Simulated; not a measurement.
## CFNSi: single-point calculation

- system: CFNSi
- method: CCSD(T)/def2-SVP, RHF

The geometry was optimised with B3LYP/def2-SVP.

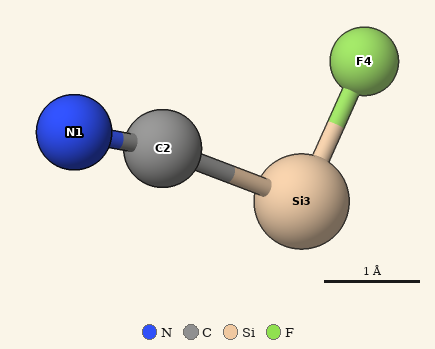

The input geometry (ball-and-stick view, seen at a tilt; atoms are numbered from 1 in the order of the input). Bond lengths as drawn: C–N 1.16 Å, C–Si 1.92 Å and F–Si 1.63 Å.

**The input**
```yaml
crystal:
  periodic: [false, false, false]
  atoms:
    - {symbol: N, position_ang: [1.402623, -1.093129, 1.395274]}
    - {symbol: C, position_ang: [0.788813, -0.517649, 0.589843]}
    - {symbol: Si, position_ang: [-0.259871, 0.176010, -0.860482]}
    - {symbol: F, position_ang: [-0.226165, 1.743567, -0.408636]}
basis:
  gaussian:
    orbitals: def2-SVP
scf:
  omitted_lower_state_checks: [cluster_reference, increment]
correlation:
  method: ccsd_t
  frozen_orbitals: {C: 1, F: 1, "N": 1, Si: 5}
```

Hardware: 1 thread of Arm Neoverse V2, 24 GiB of memory available, shared host.

Launch command:
```bash
dft run in.yaml --threads 1 --pin off --max-ram 3480MiB --events-out events.jsonl --progress --plain --runs-dir runs
```

**Log**
```
Functional definition: HF
  name "HF"
  exchange = exact_x
  correlation = 0
these checks for a lower state are left out or cut short: cluster_reference, increment
582 factors; integrals over basis functions are off by at most 5.8e-4 eV
mean field evaluation 1: about -13070.0830 eV, gradient 3.6e1 eV
mean field evaluation 2: about -13070.4336 eV, gradient 3.6e1 eV
mean field evaluation 4: about -13073.5818 eV, gradient 3.5e0 eV
mean field evaluation 8: about -13073.6394 eV, gradient 4.0e-1 eV
mean field -13073.64027765 eV, -480.4474185719 hartree, gradient 2.5e-6 eV, S^2 0.000000; 0 other end points of the search recorded, 0 dependent functions left out; unrestricted orbitals would lower it
8 core orbitals not correlated: weight in the atoms' cores, before any rotation towards them, 1.000 or more for the frozen orbitals, at most 0.000 for the correlated occupied ones
reference -13073.64027765 eV, -480.4474185719 hartree; 10, 10 occupied and 42, 42 virtual orbitals, 582 factors
second order -14.59053788 eV of doubles, -0.00000000 eV of singles
cycle   1  -14.38926648 eV  change    2.0e-1 eV  update   1.2e-1
cycle   2  -14.89936054 eV  change   -5.1e-1 eV  update   3.9e-2
cycle   3  -15.03731261 eV  change   -1.4e-1 eV  update   2.1e-2
cycle   4  -15.03465732 eV  change    2.7e-3 eV  update   5.8e-3
cycle   5  -15.03698806 eV  change   -2.3e-3 eV  update   2.6e-3
cycle   6  -15.03836233 eV  change   -1.4e-3 eV  update   6.6e-4
cycle   7  -15.03830993 eV  change    5.2e-5 eV  update   3.1e-4
cycle   8  -15.03825733 eV  change    5.3e-5 eV  update   9.9e-5
cycle   9  -15.03826670 eV  change   -9.4e-6 eV  update   4.2e-5
cycle  10  -15.03825818 eV  change    8.5e-6 eV  update   1.6e-5
perturbative correction -0.51653269 eV, -0.0189822264 hartree
Total energy: -13089.19506852 eV, -481.0190465932 hartree
Checks for a lower state left out: cluster_reference, increment
```

**Key numbers**

```tsv
quantity	value
outcome	converged
total energy	−481.019047 hartree
SCF energy	−480.447419 hartree
MP2 energy	−480.983611 hartree
CCSD energy	−481.000064 hartree
correlation energy	−0.571628 hartree
(T) correction	−0.018982 hartree
basis functions	60
T1 diagnostic	0.016
SCF solution under orbital rotations	stable within restricted orbitals
wall time	1.2 s
peak memory	0.13 GiB
```
